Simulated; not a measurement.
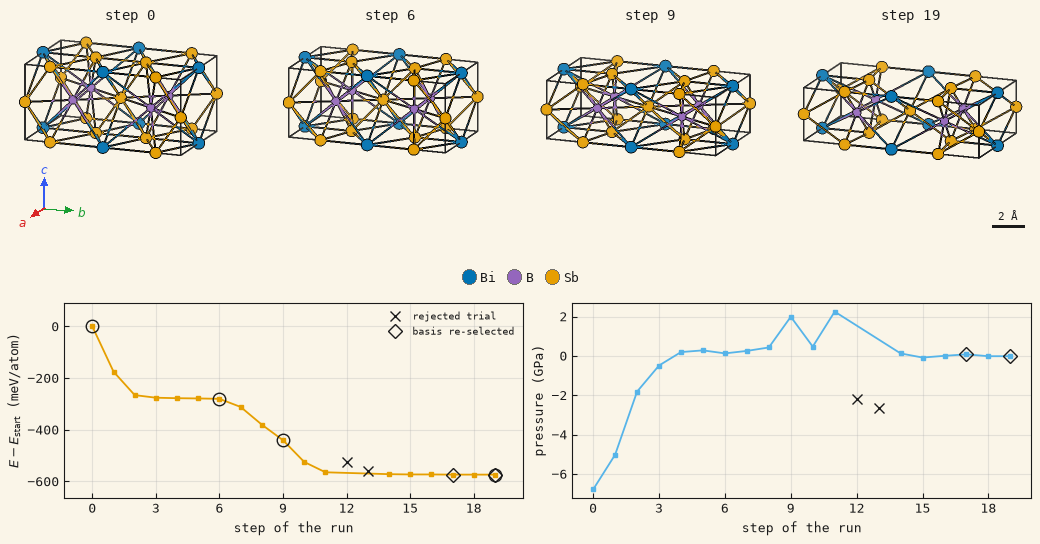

Frames of a relaxation of crystalline BiB2Sb3 (built on the CeAl2Cu3-65 type type), marked on the history of the run. Style: ball-and-stick. Shown: the conventional cell (2 times the calculation's cell), slightly off an axis. Lengths and directions refer to the drawn axes.

Method: DFT, PBEsol, plane waves, PAW.

Input file:
```yaml
crystal:
  lattice:
    - [3.12508182, -5.22630177, 0.0]
    - [3.12508182, 5.22630177, 0.0]
    - [0.0, 0.0, 4.88647457]
  atoms:
    - { symbol: Bi, position: [0.5, 0.5, 0.0] }
    - { symbol: B, position: [0.0, 0.5, 0.5] }
    - { symbol: B, position: [0.5, 0.0, 0.5] }
    - { symbol: Sb, position: [0.16106691, 0.83893309, 0.0] }
    - { symbol: Sb, position: [0.83893309, 0.16106691, 0.0] }
    - { symbol: Sb, position: [0.0, 0.0, 0.5] }
kpoints:
  mp_grid: { grid: [4, 4, 4] }
hamiltonian:
  xc: pbesol
scf:
  occupations: { method: fermi_dirac, width: 0.03 }
relax:
  f_tol: 0.01
  cell: {}
  max_steps: 120
```

Launched with:
```bash
dft run input.yaml --threads 2 --pin off --max-ram 2211MiB --backend cpu --events-out ev --progress --plain --runs-dir out
```

### Describe the path.

After 15 accepted moves (19 points after the start) the energy has fallen by 574 meV per atom. The largest force component goes from 1.2 to 0.0012 eV/Å. The pressure goes from −6.79 to −0.02 GPa. The line search rejected the trial steps at points 12, 13 of the run, counted from 0. The SCF was repeated twice at an unchanged geometry on a basis and grid sized afresh for the cell, which shifted the energy by 0.7 meV per atom at most. The largest moves relative to the cell, 0.85 Å, are those of Sb4 and Sb5. Sb4 goes along −b. B and Bi stay in place. The volume changes by −18.9 %, with a 6.250 → 6.446 Å (+3.1 %), b 10.453 → 11.747 Å (+12.4 %), c 4.886 → 3.419 Å (−30.0 %). Some distances before and after: Sb4–Sb5 3.367 → 5.480 Å, B2–Sb4 3.045 → 2.358 Å, Bi1–Sb4 3.550 → 4.230 Å, Bi1–Sb4 (another image) 3.543 → 3.134 Å. Among the angles between lasting bonds that change: Sb4–Sb6–Sb5 69.1° → 116.1°, Sb6–Sb5–Sb6 110.9° → 63.9°, Bi1–Sb5–Sb6 124.6° → 148.0°. The space group stays Cmmm (No. 65). Energy changes below include the shifts from bases selected anew. From step 0 to 6: Sb atoms move most (0.43 Å), volume −18.1 %, energy −280 meV per atom. From step 6 to 9: Sb atoms move most (0.14 Å), volume −2.8 %, energy −160 meV per atom. From step 9 to 19: Sb atoms move most (0.22 Å), volume +2.0 %, energy −133 meV per atom.

```
step  E − E(0), meV/atom  largest force component, eV/Å  pressure, GPa  volume, Å³/atom                      note
   0                0.00                         1.2005          -6.79           26.603                          
   1             -175.12                         1.1732          -5.02           24.116                          
   2             -265.83                         0.1819          -1.82           22.483                          
   3             -275.89                         0.0486          -0.49           21.956                          
   4             -277.76                         0.0278           0.19           21.728                          
   5             -278.71                         0.0327           0.28           21.713                          
   6             -280.23                         0.0530           0.13           21.783                          
   7             -311.67                         0.0708           0.25           21.704                          
   8             -380.27                         0.0141           0.43           21.474                          
   9             -440.59                         0.2303           1.99           21.162                          
  10             -524.57                         0.5105           0.47           21.363                          
  11             -564.57                         0.0121           2.25           21.034                          
  12             -526.66                         0.6563          -2.17           22.563                  rejected
  13             -559.81                         0.3364          -2.65           22.239                  rejected
  14             -571.88                         0.0372           0.13           21.534                          
  15             -572.94                         0.0031          -0.09           21.555                          
  16             -572.96                         0.0015           0.00           21.536                          
  17             -573.61                         0.0009           0.08           21.536  same geometry, new basis
  18             -573.62                         0.0012          -0.02           21.575                          
  19             -573.63                         0.0012          -0.02           21.575  same geometry, new basis
```

Run time: the PBEsol relaxation behind this (6 atoms in its input) took 75 s on 2 threads of Intel Xeon Platinum 8259CL (Skylake/Cascade Lake), with a peak memory of 0.58 GiB. The host was shared with other jobs. The program was a development build.
